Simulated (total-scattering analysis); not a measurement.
# Pair distribution function of zinc-blende GaP

64 atoms of zinc-blende GaP at 770 K were simulated by ab initio molecular dynamics, DFT, LDA, Gaussian and plane waves, DZVP-MOLOPT-SR basis, GTH potentials, 400 Ry, CSVR thermostat, no spin, fixed volume, run in CP2K. The density is 4.09 g/cm³. All curves are averages over 0.7 ps.

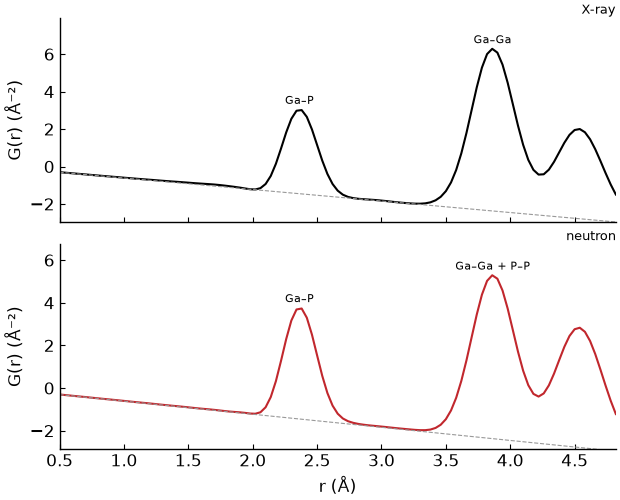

In the X-ray curve the peak at 2.36 Å comes mainly from Ga–P pairs and that at 3.86 Å from Ga–Ga pairs. In the neutron curve the peak at 2.36 Å comes mainly from Ga–P pairs and that at 3.86 Å from Ga–Ga and P–P pairs together. X-rays bring out Ga–Ga (45 % of their weight at Q = 0, 34 % for neutrons), neutrons P–P (17 % against 11 %). At small r no two atoms meet, and G(r) follows −4πρ₀r (dashed) with ρ₀ = 0.0489 atoms per Å³. Measured curves are checked by that slope. The curves include the broadening of a measurement up to Q = 25 Å⁻¹ with a Lorch window.

Cost of the run (CP2K, dynamics, LDA, GaP, 64 atoms, basis DZVP): 84 min of wall time on 4 MPI ranks of Arm Neoverse V2, shared host.
